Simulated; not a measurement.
For Md in [Rn] 5f13 7s2, the spin moment of the 5f shell is fixed at a series of values. Method: scalar-relativistic Kohn-Sham, PBE, spin-polarised, spherical densities, point nucleus; computed with the in-house radial solver. Wanted, and plotted below: the energy and the exchange splitting.

The energy falls with the moment, to −0.144 eV at M = 1 μB, the largest moment run; with one electron or hole in the shell the exact energy would hardly depend on M, so most of the fall is the functional's fractional-spin error. A fit E = −I M²/4 gives an exchange integral I of about 0.57 eV, and the exchange splitting grows nearly in proportion to M, to 0.575 eV (0.57 eV per μB).

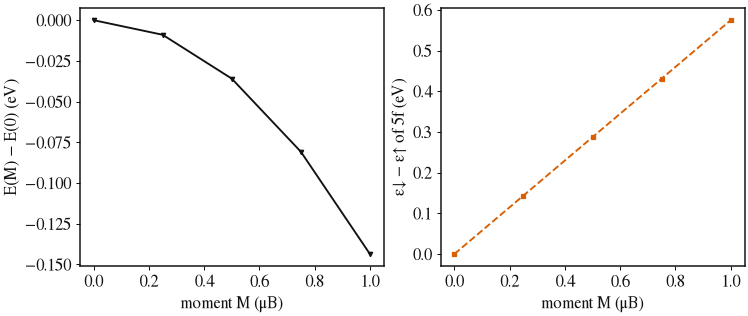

Run times: 5 timed runs behind this needed 0.55 s of wall time each, on one thread (processor not recorded).
